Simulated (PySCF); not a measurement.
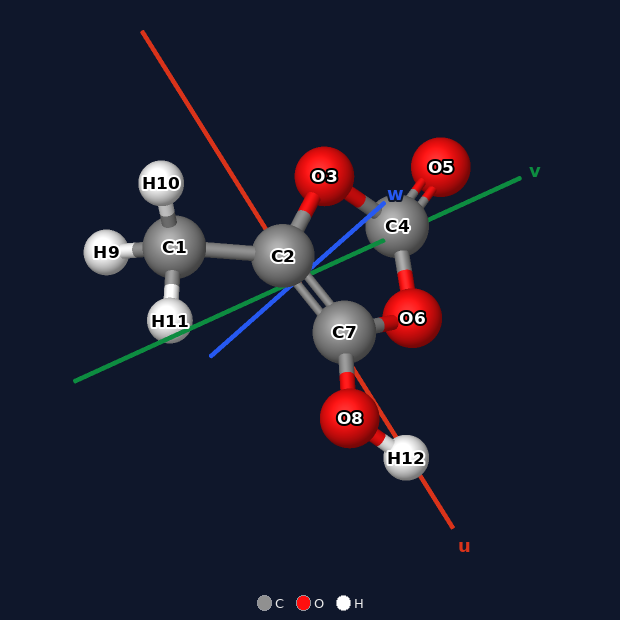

The lines u, v and w are the principal axes of the static dipole polarisability. Geometry: a distorted geometry made from a computed GFN2-xTB structure, not a minimum. Method: B3LYP/def2-SVPD (PySCF 2.14.0).

Question. Along which axis is the molecule most polarisable, and along which least?

Answer. Most along v, least along w.

Question. Give the three principal values.

Answer. u 68.4, v 78.1, w 42.4 bohr³; mean 63.0, anisotropy 32.0 bohr³.

The TDDFT B3LYP/def2-SVPD run behind this (12 atoms in its input) needed 24 s on one thread (processor not recorded).
